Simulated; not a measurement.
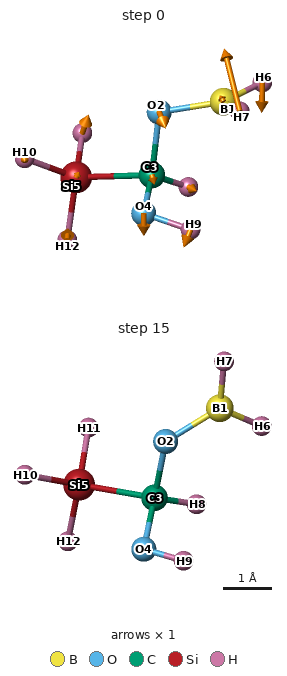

The structure of CH7BO2Si (coarse preliminary run) before (top) and after (bottom) a relaxation, at one scale. The orange arrows give the displacements, at their true length.

Style: ball-and-stick. Shown from a free direction.

The start comes from a force field.

Level of theory: RKS PBE-D4/def2-SVP. Set-up: force threshold 0.03 eV/Å; at most 200 steps.

Q: What changed between the two?

A: Over 13 accepted moves (15 points after the start) the energy falls by 34.9 kcal/mol. The largest force component goes from 5.9 to 0.013 eV/Å. The line search rejected the trial steps at points 10, 14 of the run, counted from 0. The forces were under the threshold at step 12 (counted from 0), but the run went on from there. H7 moves most after the best rigid fit: 1.48 Å. By element the largest moves are H 1.48 Å, O 0.54 Å, C 0.22 Å, B 0.17 Å, Si 0.14 Å. Near-neighbour distances that change, for instance: O4–H9 1.076 → 0.978 Å, B1–O2 1.431 → 1.353 Å, C3–O4 1.324 → 1.390 Å, B1–H6 1.159 → 1.225 Å. Among the angles between lasting bonds that change: B1–O2–C3 109.1° → 122.0°, Si5–C3–H8 103.8° → 111.3°, H6–B1–H7 115.8° → 123.2°. Among other motions, groups turn about B1–O2 by about 90°, O2–C3 by about 40°. The run took 21 s on 4 threads of Arm Neoverse V1 (shared host).
